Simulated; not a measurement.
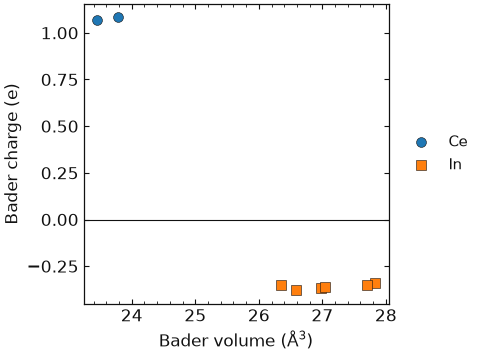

Bader charges of the atoms (positive: electrons lost), against the volumes of their basins.

The material is CeIn$_{3}$, space group P1, 8 atoms in the cell; a = 6.66 Å, b = 4.77 Å, c = 6.61 Å, α = 88.42°, β = 91.28°, γ = 92.64°.

Computed with an electronic-structure code: DFT with PBE, PAW plane waves, Ueff = 2.2 eV on Ce f, spin-polarised, 3×4×3 k mesh, Fermi-Dirac smearing of 0.1 eV.

### Which way does charge flow, and how much?

The Bader charges are Ce +1.08 e and In −0.36 e. Electrons move from Ce to In, 2.2 e a cell.

### Which atoms take the most room?

In has the largest basins, 27.1 Å³ on average, and Ce the smallest, 23.6 Å³.

The run may have settled in a state above the lowest, so this need not be the ground state.

Cost: the run behind this (8 atoms in its input) took 4.6 min (wall time) on one thread (processor not recorded). The program was a development build.
